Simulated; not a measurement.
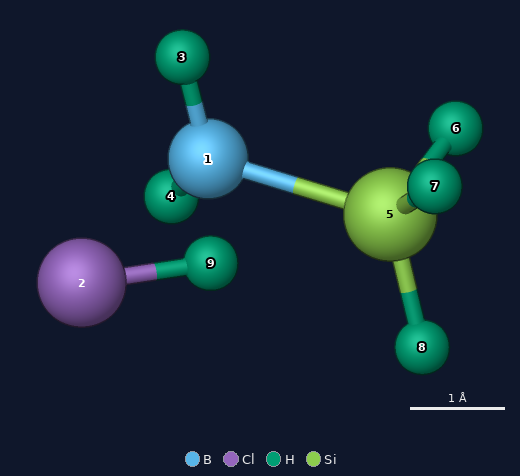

Figure 1. The structure as given in the input (ball-and-stick view, seen at a tilt; atoms are numbered from 1 in the order of the input). Bond lengths as drawn: B–H 1.20 Å, B–Si 2.09 Å, Cl–H 1.44 Å and H–Si 1.50 to 1.51 Å.

## BSiH$_{6}$Cl: molecular dynamics (part 1 of 3)

The run: molecular dynamics of BSiH$_{6}$Cl. Method and program: RKS BLYP-D4/cc-pVDZ.

It belongs to a series of runs on one base structure; here: dynamics from the highest image of the converged band. Figures and captions count atoms from 1; the log counts them from 0 in places.

The program's output
```
Engine: dft, aarch64-unknown-linux-gnu
Functional definition: BLYP
  parameter beta = 0.0042
  parameter a = 0.04918
  parameter b = 0.132
  parameter c = 0.2533
  parameter d = 0.349
  exchange = b88_x(beta = beta)
  correlation = lyp_c(a = a, b = b, c = c, d = d)
1004 factors; their error is unknown
mean field evaluation 1: about -21168.5618 eV, gradient 2.8e1 eV
mean field evaluation 2: about -21165.2187 eV, gradient 4.0e1 eV
mean field evaluation 4: about -21171.6509 eV, gradient 2.7e0 eV
mean field evaluation 8: about -21171.6765 eV, gradient 3.3e-2 eV
mean field evaluation 16: about -21171.6336 eV, gradient 6.6e-5 eV
mean field -21171.63359216 eV, -778.0431838632 hartree, gradient 6.6e-5 eV, S^2 0.000000; 0 other end points of the search recorded, 0 dependent functions left out
the calculation of the forces begins
reference -21171.63394387 eV, -778.0431967882 hartree; 21, 21 occupied and 59, 59 virtual orbitals, 1004 factors
md step     0: t =     0.00 fs  T =   100.0 K  F+E_penalty+E_count = -21171.99880011 eV  E_kin = 0.090482 eV  conserved = -21171.90831811 eV  (25 SCF iters)
these checks for a lower state are left out or cut short: starts, cluster_reference, orbital_swaps, neighbouring_geometries, increment
1004 factors; their error is unknown
mean field -21171.63297272 eV, -778.0431610993 hartree, gradient 1.3e-5 eV, S^2 0.000000; 0 other end points of the search recorded, 0 dependent functions left out
the calculation of the forces begins
reference -21171.63332466 eV, -778.0431740328 hartree; 21, 21 occupied and 59, 59 virtual orbitals, 1004 factors
md step     1: t =     0.50 fs  T =    99.2 K  F+E_penalty+E_count = -21171.99808578 eV  E_kin = 0.089772 eV  conserved = -21171.90831394 eV  (23 SCF iters)
[... from here on the SCF iterations and repeated set-up lines of each step are left out, up to the last step ...]
md step     2: t =     1.00 fs  T =    96.9 K  F+E_penalty+E_count = -21171.99601906 eV  E_kin = 0.087720 eV  conserved = -21171.90829946 eV  (23 SCF iters)
md step     3: t =     1.50 fs  T =    93.5 K  F+E_penalty+E_count = -21171.99283332 eV  E_kin = 0.084556 eV  conserved = -21171.90827761 eV  (23 SCF iters)
md step     4: t =     2.00 fs  T =    89.1 K  F+E_penalty+E_count = -21171.98887984 eV  E_kin = 0.080628 eV  conserved = -21171.90825209 eV  (23 SCF iters)
md step     5: t =     2.50 fs  T =    84.4 K  F+E_penalty+E_count = -21171.98456783 eV  E_kin = 0.076341 eV  conserved = -21171.90822702 eV  (23 SCF iters)
md step     6: t =     3.00 fs  T =    79.7 K  F+E_penalty+E_count = -21171.98029881 eV  E_kin = 0.072093 eV  conserved = -21171.90820606 eV  (23 SCF iters)
md step     7: t =     3.50 fs  T =    75.4 K  F+E_penalty+E_count = -21171.97640730 eV  E_kin = 0.068215 eV  conserved = -21171.90819219 eV  (23 SCF iters)
md step     8: t =     4.00 fs  T =    71.8 K  F+E_penalty+E_count = -21171.97311519 eV  E_kin = 0.064928 eV  conserved = -21171.90818687 eV  (23 SCF iters)
md step     9: t =     4.50 fs  T =    68.9 K  F+E_penalty+E_count = -21171.97050715 eV  E_kin = 0.062317 eV  conserved = -21171.90819024 eV  (23 SCF iters)
md step    10: t =     5.00 fs  T =    66.7 K  F+E_penalty+E_count = -21171.96852878 eV  E_kin = 0.060328 eV  conserved = -21171.90820099 eV  (23 SCF iters)
md step    11: t =     5.50 fs  T =    65.0 K  F+E_penalty+E_count = -21171.96700750 eV  E_kin = 0.058791 eV  conserved = -21171.90821662 eV  (23 SCF iters)
md step    12: t =     6.00 fs  T =    63.5 K  F+E_penalty+E_count = -21171.96569273 eV  E_kin = 0.057459 eV  conserved = -21171.90823383 eV  (23 SCF iters)
md step    13: t =     6.50 fs  T =    62.0 K  F+E_penalty+E_count = -21171.96430925 eV  E_kin = 0.056060 eV  conserved = -21171.90824898 eV  (23 SCF iters)
md step    14: t =     7.00 fs  T =    60.1 K  F+E_penalty+E_count = -21171.96261486 eV  E_kin = 0.054356 eV  conserved = -21171.90825881 eV  (23 SCF iters)
md step    15: t =     7.50 fs  T =    57.7 K  F+E_penalty+E_count = -21171.96045245 eV  E_kin = 0.052191 eV  conserved = -21171.90826100 eV  (23 SCF iters)
md step    16: t =     8.00 fs  T =    54.7 K  F+E_penalty+E_count = -21171.95778637 eV  E_kin = 0.049532 eV  conserved = -21171.90825474 eV  (23 SCF iters)
md step    17: t =     8.50 fs  T =    51.4 K  F+E_penalty+E_count = -21171.95471528 eV  E_kin = 0.046474 eV  conserved = -21171.90824084 eV  (22 SCF iters)
md step    18: t =     9.00 fs  T =    47.8 K  F+E_penalty+E_count = -21171.95145820 eV  E_kin = 0.043236 eV  conserved = -21171.90822176 eV  (22 SCF iters)
md step    19: t =     9.50 fs  T =    44.3 K  F+E_penalty+E_count = -21171.94831591 eV  E_kin = 0.040115 eV  conserved = -21171.90820098 eV  (22 SCF iters)
md step    20: t =    10.00 fs  T =    41.4 K  F+E_penalty+E_count = -21171.94561582 eV  E_kin = 0.037434 eV  conserved = -21171.90818231 eV  (22 SCF iters)
md step    21: t =    10.50 fs  T =    39.2 K  F+E_penalty+E_count = -21171.94365218 eV  E_kin = 0.035483 eV  conserved = -21171.90816900 eV  (26 SCF iters)
md step    22: t =    11.00 fs  T =    38.1 K  F+E_penalty+E_count = -21171.94263441 eV  E_kin = 0.034471 eV  conserved = -21171.90816318 eV  (22 SCF iters)
md step    23: t =    11.50 fs  T =    38.1 K  F+E_penalty+E_count = -21171.94265364 eV  E_kin = 0.034488 eV  conserved = -21171.90816547 eV  (22 SCF iters)
md step    24: t =    12.00 fs  T =    39.2 K  F+E_penalty+E_count = -21171.94367300 eV  E_kin = 0.035498 eV  conserved = -21171.90817501 eV  (22 SCF iters)
md step    25: t =    12.50 fs  T =    41.3 K  F+E_penalty+E_count = -21171.94554104 eV  E_kin = 0.037351 eV  conserved = -21171.90818978 eV  (22 SCF iters)
md step    26: t =    13.00 fs  T =    44.0 K  F+E_penalty+E_count = -21171.94802385 eV  E_kin = 0.039817 eV  conserved = -21171.90820707 eV  (22 SCF iters)
md step    27: t =    13.50 fs  T =    47.1 K  F+E_penalty+E_count = -21171.95084769 eV  E_kin = 0.042624 eV  conserved = -21171.90822408 eV  (22 SCF iters)
md step    28: t =    14.00 fs  T =    50.3 K  F+E_penalty+E_count = -21171.95374356 eV  E_kin = 0.045505 eV  conserved = -21171.90823835 eV  (22 SCF iters)
md step    29: t =    14.50 fs  T =    53.3 K  F+E_penalty+E_count = -21171.95648574 eV  E_kin = 0.048238 eV  conserved = -21171.90824822 eV  (22 SCF iters)
md step    30: t =    15.00 fs  T =    56.0 K  F+E_penalty+E_count = -21171.95891813 eV  E_kin = 0.050665 eV  conserved = -21171.90825299 eV  (22 SCF iters)
md step    31: t =    15.50 fs  T =    58.3 K  F+E_penalty+E_count = -21171.96096546 eV  E_kin = 0.052713 eV  conserved = -21171.90825292 eV  (22 SCF iters)
md step    32: t =    16.00 fs  T =    60.1 K  F+E_penalty+E_count = -21171.96262890 eV  E_kin = 0.054380 eV  conserved = -21171.90824911 eV  (22 SCF iters)
md step    33: t =    16.50 fs  T =    61.6 K  F+E_penalty+E_count = -21171.96396904 eV  E_kin = 0.055726 eV  conserved = -21171.90824313 eV  (22 SCF iters)
md step    34: t =    17.00 fs  T =    62.8 K  F+E_penalty+E_count = -21171.96508092 eV  E_kin = 0.056844 eV  conserved = -21171.90823670 eV  (22 SCF iters)
md step    35: t =    17.50 fs  T =    63.9 K  F+E_penalty+E_count = -21171.96606711 eV  E_kin = 0.057836 eV  conserved = -21171.90823128 eV  (22 SCF iters)
md step    36: t =    18.00 fs  T =    65.0 K  F+E_penalty+E_count = -21171.96701448 eV  E_kin = 0.058787 eV  conserved = -21171.90822784 eV  (22 SCF iters)
md step    37: t =    18.50 fs  T =    66.0 K  F+E_penalty+E_count = -21171.96797922 eV  E_kin = 0.059752 eV  conserved = -21171.90822673 eV  (22 SCF iters)
md step    38: t =    19.00 fs  T =    67.1 K  F+E_penalty+E_count = -21171.96898163 eV  E_kin = 0.060754 eV  conserved = -21171.90822760 eV  (22 SCF iters)
md step    39: t =    19.50 fs  T =    68.3 K  F+E_penalty+E_count = -21171.97001073 eV  E_kin = 0.061781 eV  conserved = -21171.90822967 eV  (22 SCF iters)
md step    40: t =    20.00 fs  T =    69.4 K  F+E_penalty+E_count = -21171.97103505 eV  E_kin = 0.062803 eV  conserved = -21171.90823221 eV  (22 SCF iters)
md step    41: t =    20.50 fs  T =    70.5 K  F+E_penalty+E_count = -21171.97201442 eV  E_kin = 0.063780 eV  conserved = -21171.90823470 eV  (22 SCF iters)
md step    42: t =    21.00 fs  T =    71.5 K  F+E_penalty+E_count = -21171.97290826 eV  E_kin = 0.064671 eV  conserved = -21171.90823707 eV  (22 SCF iters)
md step    43: t =    21.50 fs  T =    72.3 K  F+E_penalty+E_count = -21171.97367691 eV  E_kin = 0.065437 eV  conserved = -21171.90823972 eV  (23 SCF iters)
md step    44: t =    22.00 fs  T =    73.0 K  F+E_penalty+E_count = -21171.97427603 eV  E_kin = 0.066033 eV  conserved = -21171.90824326 eV  (23 SCF iters)
md step    45: t =    22.50 fs  T =    73.4 K  F+E_penalty+E_count = -21171.97464770 eV  E_kin = 0.066400 eV  conserved = -21171.90824813 eV  (27 SCF iters)
md step    46: t =    23.00 fs  T =    73.5 K  F+E_penalty+E_count = -21171.97471445 eV  E_kin = 0.066460 eV  conserved = -21171.90825419 eV  (23 SCF iters)
md step    47: t =    23.50 fs  T =    73.1 K  F+E_penalty+E_count = -21171.97438238 eV  E_kin = 0.066122 eV  conserved = -21171.90826046 eV  (23 SCF iters)
md step    48: t =    24.00 fs  T =    72.2 K  F+E_penalty+E_count = -21171.97355656 eV  E_kin = 0.065291 eV  conserved = -21171.90826526 eV  (23 SCF iters)
md step    49: t =    24.50 fs  T =    70.6 K  F+E_penalty+E_count = -21171.97216699 eV  E_kin = 0.063900 eV  conserved = -21171.90826666 eV  (23 SCF iters)
md step    50: t =    25.00 fs  T =    68.5 K  F+E_penalty+E_count = -21171.97019814 eV  E_kin = 0.061935 eV  conserved = -21171.90826312 eV  (23 SCF iters)
md step    51: t =    25.50 fs  T =    65.7 K  F+E_penalty+E_count = -21171.96771212 eV  E_kin = 0.059458 eV  conserved = -21171.90825404 eV  (23 SCF iters)
md step    52: t =    26.00 fs  T =    62.6 K  F+E_penalty+E_count = -21171.96485674 eV  E_kin = 0.056616 eV  conserved = -21171.90824034 eV  (23 SCF iters)
md step    53: t =    26.50 fs  T =    59.3 K  F+E_penalty+E_count = -21171.96185233 eV  E_kin = 0.053628 eV  conserved = -21171.90822401 eV  (23 SCF iters)
md step    54: t =    27.00 fs  T =    56.1 K  F+E_penalty+E_count = -21171.95895957 eV  E_kin = 0.050752 eV  conserved = -21171.90820772 eV  (23 SCF iters)
md step    55: t =    27.50 fs  T =    53.3 K  F+E_penalty+E_count = -21171.95643541 eV  E_kin = 0.048241 eV  conserved = -21171.90819483 eV  (23 SCF iters)
md step    56: t =    28.00 fs  T =    51.2 K  F+E_penalty+E_count = -21171.95448533 eV  E_kin = 0.046298 eV  conserved = -21171.90818759 eV  (23 SCF iters)
md step    57: t =    28.50 fs  T =    49.8 K  F+E_penalty+E_count = -21171.95322646 eV  E_kin = 0.045039 eV  conserved = -21171.90818718 eV  (23 SCF iters)
md step    58: t =    29.00 fs  T =    49.2 K  F+E_penalty+E_count = -21171.95266765 eV  E_kin = 0.044474 eV  conserved = -21171.90819352 eV  (23 SCF iters)
md step    59: t =    29.50 fs  T =    49.2 K  F+E_penalty+E_count = -21171.95271048 eV  E_kin = 0.044505 eV  conserved = -21171.90820523 eV  (23 SCF iters)
md step    60: t =    30.00 fs  T =    49.7 K  F+E_penalty+E_count = -21171.95317042 eV  E_kin = 0.044950 eV  conserved = -21171.90822015 eV  (23 SCF iters)
md step    61: t =    30.50 fs  T =    50.4 K  F+E_penalty+E_count = -21171.95381209 eV  E_kin = 0.045577 eV  conserved = -21171.90823543 eV  (23 SCF iters)
md step    62: t =    31.00 fs  T =    51.0 K  F+E_penalty+E_count = -21171.95439258 eV  E_kin = 0.046144 eV  conserved = -21171.90824833 eV  (23 SCF iters)
md step    63: t =    31.50 fs  T =    51.3 K  F+E_penalty+E_count = -21171.95470459 eV  E_kin = 0.046448 eV  conserved = -21171.90825666 eV  (23 SCF iters)
md step    64: t =    32.00 fs  T =    51.2 K  F+E_penalty+E_count = -21171.95461272 eV  E_kin = 0.046354 eV  conserved = -21171.90825893 eV  (23 SCF iters)
md step    65: t =    32.50 fs  T =    50.6 K  F+E_penalty+E_count = -21171.95407824 eV  E_kin = 0.045824 eV  conserved = -21171.90825444 eV  (23 SCF iters)
md step    66: t =    33.00 fs  T =    49.7 K  F+E_penalty+E_count = -21171.95316896 eV  E_kin = 0.044925 eV  conserved = -21171.90824374 eV  (23 SCF iters)
md step    67: t =    33.50 fs  T =    48.4 K  F+E_penalty+E_count = -21171.95205141 eV  E_kin = 0.043823 eV  conserved = -21171.90822838 eV  (23 SCF iters)
md step    68: t =    34.00 fs  T =    47.3 K  F+E_penalty+E_count = -21171.95096594 eV  E_kin = 0.042755 eV  conserved = -21171.90821087 eV  (23 SCF iters)
md step    69: t =    34.50 fs  T =    46.4 K  F+E_penalty+E_count = -21171.95018696 eV  E_kin = 0.041993 eV  conserved = -21171.90819427 eV  (27 SCF iters)
md step    70: t =    35.00 fs  T =    46.2 K  F+E_penalty+E_count = -21171.94997408 eV  E_kin = 0.041792 eV  conserved = -21171.90818174 eV  (23 SCF iters)
md step    71: t =    35.50 fs  T =    46.8 K  F+E_penalty+E_count = -21171.95052236 eV  E_kin = 0.042346 eV  conserved = -21171.90817589 eV  (23 SCF iters)
md step    72: t =    36.00 fs  T =    48.3 K  F+E_penalty+E_count = -21171.95192166 eV  E_kin = 0.043743 eV  conserved = -21171.90817819 eV  (23 SCF iters)
md step    73: t =    36.50 fs  T =    50.8 K  F+E_penalty+E_count = -21171.95413396 eV  E_kin = 0.045945 eV  conserved = -21171.90818848 eV  (22 SCF iters)
md step    74: t =    37.00 fs  T =    53.9 K  F+E_penalty+E_count = -21171.95699509 eV  E_kin = 0.048790 eV  conserved = -21171.90820515 eV  (23 SCF iters)
md step    75: t =    37.50 fs  T =    57.5 K  F+E_penalty+E_count = -21171.96024088 eV  E_kin = 0.052016 eV  conserved = -21171.90822527 eV  (23 SCF iters)
md step    76: t =    38.00 fs  T =    61.1 K  F+E_penalty+E_count = -21171.96355392 eV  E_kin = 0.055309 eV  conserved = -21171.90824514 eV  (23 SCF iters)
md step    77: t =    38.50 fs  T =    64.5 K  F+E_penalty+E_count = -21171.96662193 eV  E_kin = 0.058361 eV  conserved = -21171.90826103 eV  (23 SCF iters)
md step    78: t =    39.00 fs  T =    67.3 K  F+E_penalty+E_count = -21171.96919701 eV  E_kin = 0.060927 eV  conserved = -21171.90826975 eV  (23 SCF iters)
md step    79: t =    39.50 fs  T =    69.5 K  F+E_penalty+E_count = -21171.97114525 eV  E_kin = 0.062876 eV  conserved = -21171.90826933 eV  (30 SCF iters)
md step    80: t =    40.00 fs  T =    71.0 K  F+E_penalty+E_count = -21171.97247804 eV  E_kin = 0.064218 eV  conserved = -21171.90825958 eV  (30 SCF iters)
md step    81: t =    40.50 fs  T =    72.0 K  F+E_penalty+E_count = -21171.97335803 eV  E_kin = 0.065117 eV  conserved = -21171.90824099 eV  (30 SCF iters)
md step    82: t =    41.00 fs  T =    72.8 K  F+E_penalty+E_count = -21171.97408253 eV  E_kin = 0.065866 eV  conserved = -21171.90821671 eV  (29 SCF iters)
md step    83: t =    41.50 fs  T =    73.9 K  F+E_penalty+E_count = -21171.97503931 eV  E_kin = 0.066849 eV  conserved = -21171.90819053 eV  (29 SCF iters)
md step    84: t =    42.00 fs  T =    75.7 K  F+E_penalty+E_count = -21171.97664660 eV  E_kin = 0.068480 eV  conserved = -21171.90816666 eV  (29 SCF iters)
md step    85: t =    42.50 fs  T =    78.6 K  F+E_penalty+E_count = -21171.97928485 eV  E_kin = 0.071135 eV  conserved = -21171.90814959 eV  (29 SCF iters)
md step    86: t =    43.00 fs  T =    83.0 K  F+E_penalty+E_count = -21171.98323158 eV  E_kin = 0.075090 eV  conserved = -21171.90814203 eV  (29 SCF iters)
md step    87: t =    43.50 fs  T =    88.9 K  F+E_penalty+E_count = -21171.98861689 eV  E_kin = 0.080472 eV  conserved = -21171.90814493 eV  (29 SCF iters)
md step    88: t =    44.00 fs  T =    96.4 K  F+E_penalty+E_count = -21171.99540837 eV  E_kin = 0.087251 eV  conserved = -21171.90815704 eV  (29 SCF iters)
md step    89: t =    44.50 fs  T =   105.3 K  F+E_penalty+E_count = -21172.00342959 eV  E_kin = 0.095255 eV  conserved = -21171.90817491 eV  (29 SCF iters)
md step    90: t =    45.00 fs  T =   115.2 K  F+E_penalty+E_count = -21172.01240994 eV  E_kin = 0.104216 eV  conserved = -21171.90819399 eV  (26 SCF iters, 3 dispersion substeps)
md step    91: t =    45.50 fs  T =   125.8 K  F+E_penalty+E_count = -21172.02204702 eV  E_kin = 0.113836 eV  conserved = -21171.90821084 eV  (29 SCF iters, 3 dispersion substeps)
md step    92: t =    46.00 fs  T =   136.9 K  F+E_penalty+E_count = -21172.03207847 eV  E_kin = 0.123857 eV  conserved = -21171.90822182 eV  (29 SCF iters, 3 dispersion substeps)
md step    93: t =    46.50 fs  T =   148.2 K  F+E_penalty+E_count = -21172.04233939 eV  E_kin = 0.134115 eV  conserved = -21171.90822474 eV  (28 SCF iters, 3 dispersion substeps)
md step    94: t =    47.00 fs  T =   159.8 K  F+E_penalty+E_count = -21172.05279855 eV  E_kin = 0.144580 eV  conserved = -21171.90821900 eV  (28 SCF iters, 3 dispersion substeps)
md step    95: t =    47.50 fs  T =   171.7 K  F+E_penalty+E_count = -21172.06356676 eV  E_kin = 0.155361 eV  conserved = -21171.90820602 eV  (28 SCF iters, 3 dispersion substeps)
md step    96: t =    48.00 fs  T =   184.2 K  F+E_penalty+E_count = -21172.07487606 eV  E_kin = 0.166687 eV  conserved = -21171.90818873 eV  (28 SCF iters, 3 dispersion substeps)
md step    97: t =    48.50 fs  T =   197.7 K  F+E_penalty+E_count = -21172.08703503 eV  E_kin = 0.178864 eV  conserved = -21171.90817104 eV  (28 SCF iters, 3 dispersion substeps)
md step    98: t =    49.00 fs  T =   212.4 K  F+E_penalty+E_count = -21172.10036860 eV  E_kin = 0.192212 eV  conserved = -21171.90815692 eV  (28 SCF iters, 3 dispersion substeps)
md step    99: t =    49.50 fs  T =   228.8 K  F+E_penalty+E_count = -21172.11515358 eV  E_kin = 0.207003 eV  conserved = -21171.90815077 eV  (28 SCF iters, 3 dispersion substeps)
```

The BLYP-D4/cc-pVDZ dynamics run behind this (9 atoms in its input) needed 7.8 min on one thread of Arm Neoverse V2, with a peak memory of 0.11 GiB. Launch command: `dft run input.yaml --threads 1 --pin off --max-ram 2048MiB --backend cpu --events-out ev --progress --plain --runs-dir out`. The host was shared, and the program was a development build.
